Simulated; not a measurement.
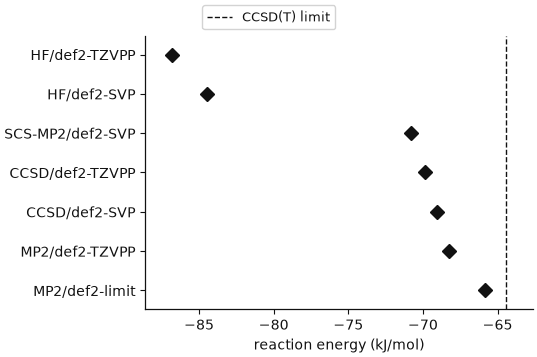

Electronic reaction energy of AlBNH₄Cl (B[NH][AlH][Cl]) + CH₄O (CO) → CH₄AlClO (C[O][AlH][Cl]) + BNH₄ (BN) (SMILES in brackets) at several levels (functionals in def2-TZVPP unless a basis is named), isolated molecules at PBE0-D4 triple-zeta geometries, minima by their frequencies, no zero-point or thermal terms. The line is frozen-core CCSD(T) at the basis limit (MP2 extrapolated from triple and quadruple zeta, plus CCSD(T) less MP2 in a smaller set). The distance of HF/def2-SVP, SCS-MP2/def2-SVP, CCSD/def2-TZVPP, CCSD/def2-SVP and MP2/def2-TZVPP to the limit includes basis error.

Q: Which level comes closest to the line (CCSD(T) limit), and which misses most?

A: Closest MP2/def2-limit (−65.8 kJ/mol), against −64.4 kJ/mol; farthest HF/def2-TZVPP (−86.8 kJ/mol).

Q: Give the values.

A:
```tsv
level	kJ/mol	less CCSD(T) limit
HF/def2-TZVPP	−86.8	−22.4
HF/def2-SVP	−84.4	−20.0
SCS-MP2/def2-SVP	−70.8	−6.4
CCSD/def2-TZVPP	−69.9	−5.4
CCSD/def2-SVP	−69.1	−4.7
MP2/def2-TZVPP	−68.3	−3.9
MP2/def2-limit	−65.8	−1.4
CCSD(T) limit	−64.4	0.0
```

Caveats: one conformer of each flexible molecule.
